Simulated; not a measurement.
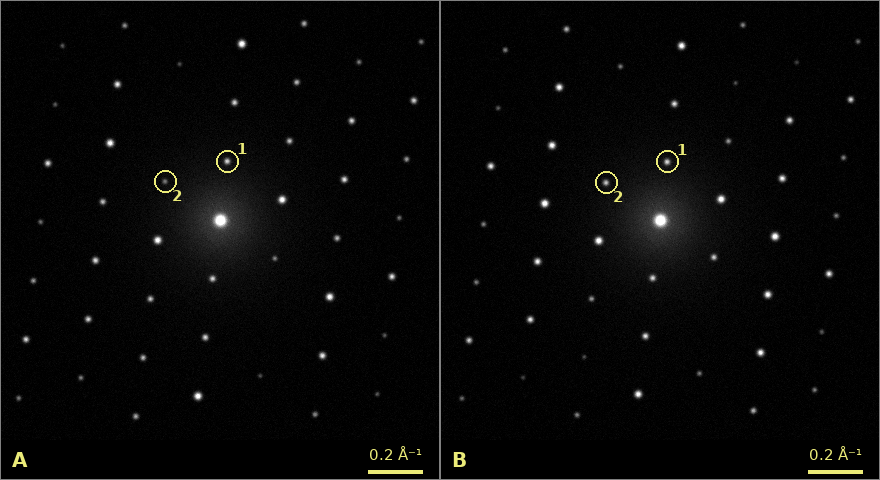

Kinematic electron diffraction patterns (120 kV, B = 0.5 Å², same scale) along [101] of the run's own cell, for the start and the end of one relaxation of Ti2PbO4 with DFT, PAW plane waves, r2scan. k mesh 3×5×5. The start is a generated model structure, and the relaxation ends in the nearest stationary point of its symmetry, not necessarily the ground state. Spot 1 is 0 -1 0 and spot 2 is 1 -1 -1 in both.

Start structure:

```
Pb Ti O
1.0
    -8.50175    0.00000    0.00000
     0.00000    0.00000    5.17541
     0.00000    4.67175    2.58770
Pb Ti O
2 4 8
Direct
  0.75000 0.96970 0.05640
  0.25000 0.02610 0.94360
  0.94760 0.28710 0.34520
  0.05240 0.63230 0.65480
  0.55240 0.28710 0.34520
  0.44760 0.63230 0.65480
  0.94050 0.63100 0.36520
  0.05950 0.99620 0.63480
  0.55950 0.63100 0.36520
  0.44050 0.99620 0.63480
  0.00000 0.32570 0.00000
  0.50000 0.32570 0.00000
  0.75000 0.13090 0.38120
  0.25000 0.51210 0.61880
```

**Which pattern belongs to the start structure, and which to the relaxed one?**

A is the start: its cell gives d(1) = 4.527 Å, d(2) = 3.996 Å and an angle of 62.1°. B is the relaxed structure, with d(1) = 4.577 Å (+1.1 %), d(2) = 4.083 Å (+2.2 %) and 62.4°.

**Name reflections whose intensity changes strongly on relaxation.**

1 2 -1 goes from 18 to 0.92 % of the strongest spot; 2 -1 -2 goes from 19 to 100 % of the strongest spot; 1 -1 -1 goes from 4.1 to 21 % of the strongest spot.

**What did the relaxation do to the structure and the energy?**

The volume changed by +7.7 % to 15.81 Å³ an atom; with the mean shift removed, the atoms moved by up to 0.43 Å relative to the cell; the space group stayed Ama2 (No. 40); the free energy fell by 220 meV an atom. Relaxed cell: a = 9.033 Å, b = 5.253 Å, c = 5.353 Å, α = 60.62°, β = 90.00°, γ = 90.00°.

Time and hardware: the run behind this (14 atoms in its input) took 15 min on 2 threads of Arm Neoverse V1, with a peak memory of 1.1 GiB. The command was `dft run input.yaml --threads 2 --pin off --max-ram 2560MiB --backend cpu --events-out ev --progress --plain --runs-dir out`. The host was shared, so the time is rough. The program was a development build.
